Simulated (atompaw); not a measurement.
# Pseudopotential generation for Yb: PAW (atompaw), PBE

Task: generate the file, and judge it by its logarithmic derivatives, its ghosts and its cutoff.

The numbers are computed with atompaw 4.2.0.5 (PBE, scalar-relativistic, spin-unpolarised reference atom).

### Step 1. The design

The settings as typed:

```
element                 : ytterbium (Yb, Z = 70)
type                    : PAW
frozen core             : [Kr] 4d10
valence charge          : 24
reference configuration : 4f14 5s2 5p6 5d0 6s2 6p0
partial waves           : 5s (bound): rc 1.30 bohr; 6s (bound): rc 2.05 bohr; 5p (bound): rc 1.55 bohr; 6p (bound, empty): rc 3.00 bohr; 5d (bound, empty): rc 3.00 bohr; 5d channel at 0.3 Ry: rc 3.00 bohr; 4f (bound): rc 1.30 bohr; 4f channel at 0.45 Ry: rc 1.30 bohr
local potential         : bessel scheme, radius 1.95 bohr
core correction         : smooth core density matched at 1.65 bohr
augmentation charge     : sinc compensation charge, radius 2.95 bohr; PAW radius 3.00 bohr; waves and projectors: custom rrkj vanderbiltortho
```

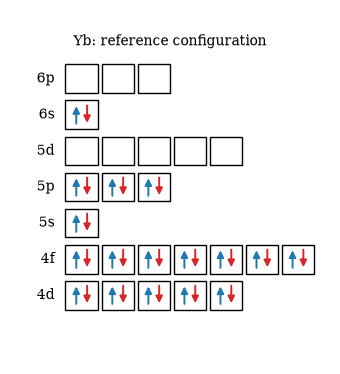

The outer shells as boxes. The arrows follow Hund's rule for the drawing; the calculation itself is spin-unpolarised.

The nodes and maxima of the atom's own shells, from an earlier all-electron run, set the scale for the radii.

All-electron outer shells of the reference configuration (PBE, scalar-relativistic, ld1.x):

| shell | level (eV) | outermost node (bohr) | outermost maximum (bohr) |
| --- | --- | --- | --- |
| 4p | -338.25 | 0.26 | 0.48 |
| 4d | -177.93 | 0.24 | 0.49 |
| 5s | -54.92 | 0.58 | 1.07 |
| 5p | -27.42 | 0.62 | 1.24 |
| 6s | -3.92 | 1.47 | 3.28 |
| 4f | -3.01 | – | 0.49 |
| 6p | -1.11 | 1.81 | 4.66 |
| 5d | -0.67 | 0.70 | 2.12 |

### Step 2. Generating the potential

File Yb.input:

```
Yb 70
GGA-PBE scalarrelativistic loggrid 2001 logderivrange -6 5 276
6 6 5 4 0 0
6 1 0
5 2 0
0 0 0
c
c
c
c
v
v
c
c
c
v
v
c
c
v
v
3
3.00 2.95 1.95 1.65
n
n
y
0.3
n
y
0.45
n
custom rrkj vanderbiltortho sinc
bessel
1.30
2.05
1.55
3.00
3.00
3.00
1.30
1.30
PWSCFOUT
UPFDX 0.0125d0 UPFXMIN -7.d0 UPFZMESH 70.d0
END
```

Command:

```sh
$ atompaw < Yb.input > Yb.log
```

Output in the file Yb (summary file):

```text
 Completed calculations for Yb (AE)

 Exchange-correlation type: GGA, Perdew-Burke-Ernzerhof

 Radial integration grid is logarithmic 
 r0 =   9.7284957E-05 h =   6.8099470E-03   n =      2001 rmax =   8.0000000E+01

 Scalar relativistic calculation

 AEatom converged in  72 iterations
   nz     =  70.00
   delta  =       1.908638266126E-15

 All Electron Orbital energies:         
  n  l      occupancy      energy
  1  0      2.0000000E+00 -4.5014853E+03
  2  0      2.0000000E+00 -7.6265601E+02
  3  0      2.0000000E+00 -1.7190184E+02
  4  0      2.0000000E+00 -3.3818710E+01
  5  0      2.0000000E+00 -4.0371736E+00
  6  0      2.0000000E+00 -2.8813372E-01
  2  1      6.0000000E+00 -6.7208929E+02
  3  1      6.0000000E+00 -1.4460612E+02
  4  1      6.0000000E+00 -2.4861437E+01
  5  1      6.0000000E+00 -2.0157664E+00
  6  1      0.0000000E+00 -8.1342736E-02
  3  2      1.0000000E+01 -1.1139965E+02
  4  2      1.0000000E+01 -1.3078161E+01
  5  2      0.0000000E+00 -4.9093277E-02
  4  3      1.4000000E+01 -2.2178771E-01

 Total energy
   Total                    :   -28119.60969856126758

 ---
 Completed calculations for Yb (SC)

 Exchange-correlation type: GGA, Perdew-Burke-Ernzerhof

 Radial integration grid is logarithmic 
 r0 =   9.7284957E-05 h =   6.8099470E-03   n =      2001 rmax =   8.0000000E+01

 Scalar relativistic calculation

 SCatom converged in   4 iterations
   nz     =  70.00
   delta  =       1.173813590436E-14

 Valence Electron Orbital energies:         
  n  l      occupancy      energy
   5  0      2.0000000E+00 -4.0371736E+00
   6  0      2.0000000E+00 -2.8813372E-01
   5  1      6.0000000E+00 -2.0157664E+00
   6  1      0.0000000E+00 -8.1342736E-02
   5  2      0.0000000E+00 -4.9093277E-02
   4  3      1.4000000E+01 -2.2178771E-01

 Total energy
   Total                    :   -28119.60969856706652
   Valence                  :    -1011.40768072749438

 PAW parameters: 
       lmax =            3
         rc =    3.0029675806369642     
        irc =         1519
   rc_shape =    2.9623434316832293     
    rc_vloc =    1.9553260840429318     
    rc_core =    1.6604844747741647     
   Vloc: truncated form - Vps(r)=A.sin(qr)/r for r<rc
   Projector type: RRKJ pseudization + Vanderbilt ortho.
   Sinc^2 compensation charge shape zeroed at   2.9623E+00

 Number of basis functions     8
 No.   n  nodes  l      Energy         Cp coeff         Occ
  1    5    4    0   -0.4037174E+01 -0.4295259E-01  0.2000000E+01
  2    6    5    0   -0.2881337E+00 -0.6731801E+01  0.2000000E+01
  3    5    3    1   -0.2015766E+01 -0.5158067E+00  0.6000000E+01
  4    6    4    1   -0.8134274E-01  0.3074533E+02  0.0000000E+00
  5    5    2    2   -0.4909328E-01 -0.1294964E+04  0.0000000E+00
  6  999    3    2    0.3000000E+00 -0.5949590E+02  0.0000000E+00
  7    4    0    3   -0.2217877E+00 -0.6099029E+01  0.1400000E+02
  8  999    1    3    0.4500000E+00 -0.4489617E+02  0.0000000E+00

 Eigenvalues of overlap operator (in the basis of projectors):
    1        9.13784738E-02
    2        2.38428627E-01
    3        4.41431025E-01
    4        5.48116834E+00
    5        2.00525847E+01
    6        7.35223994E+02
    7        1.86877075E+03
    8        7.45840259E+03

 Orbital leakage outside PAW augmentation regions
   orb  is_core?  %out_of_sphere
   1 0    T           0.00
   2 0    T           0.00
   3 0    T           0.00
   4 0    T           0.00
   5 0    F           0.12
   6 0    F          72.41
   2 1    T           0.00
   3 1    T           0.00
   4 1    T           0.00
   5 1    F           1.20
   6 1    F          93.53
   3 2    T           0.00
   4 2    T           0.00
   5 2    F          57.52
   4 3    F           0.64

 Summary of PAW energies
   Total valence energy     :  -1011.41804742665920
   Smooth energy            :     41.20325742740087
   One center               :  -1052.62130485406010
   Smooth kinetic           :    108.69645826215717
   Vloc energy              :    -49.03530713763723
   Smooth exch-corr         :    -23.37801259071989
   One-center xc            :   -562.17037767463034
```

It took 29 s on 1 thread of Intel Xeon 6975P-C, shared host.

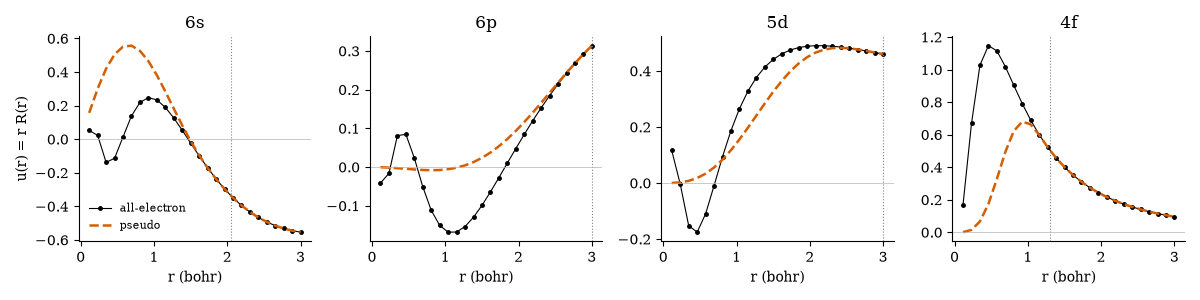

All-electron and pseudo partial waves (6s, 6p, 5d, 4f), with the matching radii dotted. The curves join 26 sampled radii, too few to resolve the innermost nodes.

### Step 3. Does it scatter like the atom?

Taken from the files of the generation run. The phase is arctan(r·u′/u) with u = r·R, unwrapped, with energies in Ry. A pole is an energy at which the radial function vanishes at the test radius. The pseudo phase is shifted by a multiple of π to meet the all-electron one at the reference energy. Levels narrower than the energy grid can be missing from the poles. The last column is the largest difference on the grid between −1 and +1 Ry.

| channel | radius (bohr) | reference (Ry) | poles AE | poles PS | window around the reference with phases within 0.05 rad (Ry) | largest difference near zero (rad) |
| --- | --- | --- | --- | --- | --- | --- |
| s | 3.00 | -0.29 | -4.01, 1.82 | -4.01, 1.80 | below 3.8 | 0.001 |
| p | 3.00 | -0.08 | -1.93, 3.13 | -1.93, 2.31 | below 0.6 | 0.103 |
| d | 3.00 | -0.05 | 0.66 | 0.66, 4.94 | below 2.3 | 0.000 |
| f | 3.00 | -0.22 | -0.22, 3.40 | -0.22, 3.42 | the whole range | 0.001 |

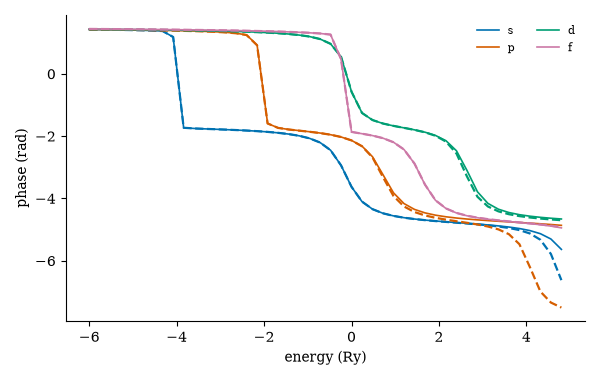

All-electron (solid) and pseudo (dashed) phases against energy.

### Step 4. Plane-wave convergence, by spherical Bessel functions

This step uses the generator's waves and projectors in a separate script. Basis: spherical Bessel functions vanishing at 20 bohr, q² up to the cutoff; potential fixed at the reference.

All-electron valence levels (Ry): 5s -4.0372, 6s -0.2881, 5p -2.0158, 6p -0.0813, 5d -0.0491, 4f -0.2218. The lowest levels of each channel (Ry) by cutoff; the last column sums, over occupied levels, occupation times the distance from the level at 400 Ry. A positive value at high cutoff is not a bound level.

| cutoff (Ry) | s #1 | s #2 | p #1 | p #2 | d #1 | f #1 | Σ f·Δε (mRy) |
| --- | --- | --- | --- | --- | --- | --- | --- |
| 8 | -4.0048 | -0.2600 | -0.8824 | -0.0812 | -0.0450 | 0.0978 | 11395.0 |
| 15 | -4.0356 | -0.2797 | -1.9354 | -0.0813 | -0.0490 | 0.0978 | 4975.8 |
| 21 | -4.0359 | -0.2874 | -1.9987 | -0.0813 | -0.0491 | 0.0978 | 4580.1 |
| 35 | -4.0362 | -0.2881 | -2.0156 | -0.0813 | -0.0491 | 0.0977 | 4476.6 |
| 50 | -4.0369 | -0.2881 | -2.0156 | -0.0813 | -0.0491 | -0.0474 | 2443.4 |
| 60 | -4.0369 | -0.2881 | -2.0157 | -0.0813 | -0.0491 | -0.1732 | 680.9 |
| 90 | -4.0370 | -0.2881 | -2.0158 | -0.0813 | -0.0491 | -0.2203 | 21.2 |
| 110 | -4.0370 | -0.2881 | -2.0158 | -0.0813 | -0.0491 | -0.2211 | 9.8 |
| 120 | -4.0371 | -0.2881 | -2.0158 | -0.0813 | -0.0491 | -0.2215 | 4.5 |
| 160 | -4.0371 | -0.2881 | -2.0158 | -0.0813 | -0.0491 | -0.2217 | 1.8 |
| 180 | -4.0371 | -0.2881 | -2.0158 | -0.0813 | -0.0491 | -0.2217 | 0.9 |
| 230 | -4.0371 | -0.2881 | -2.0158 | -0.0813 | -0.0491 | -0.2217 | 0.4 |
| 400 | -4.0371 | -0.2881 | -2.0158 | -0.0813 | -0.0491 | -0.2218 | 0.0 |

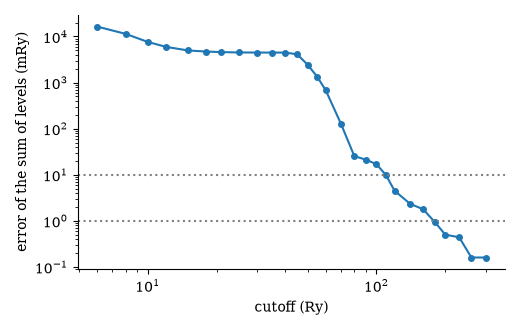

Occupation-weighted error of the valence levels against the cutoff; the dotted lines mark 10 and 1 mRy.

The sum stays within 10 mRy from 110 Ry and within 1 mRy from 180 Ry. The sum leaves out empty levels, which can need more. Ghost test: no level below the all-electron spectrum of its channel (s, p, d, f tested).

### Step 5. Results

| quantity | value |
| --- | --- |
| cutoffs for 10 and 1 mRy, occupied levels | 110 Ry and 180 Ry |
| bound ghosts | none found |
| largest phase difference near zero energy, channels read | 0.103 rad |
| lowest eigenvalue of the overlap (Bessel basis) | 0.089 (s) |
| share of valence orbitals outside the PAW sphere | 5s 0 %, 6s 72 %, 5p 1 %, 6p 94 %, 5d 58 %, 4f 1 % |
| UPF file | written |

**Reading.** By its cutoff, 110 Ry for the looser tolerance, it is hard. The slowest occupied level is 4f: taken alone it needs 110 Ry to come within 1 mRy, against 35 Ry for 5s. It is free of bound ghosts as far as tested. Near zero energy the largest phase difference among the channels read is 0.10 rad, in the p channel. These are tests on the free atom; a crystal test is still owed.
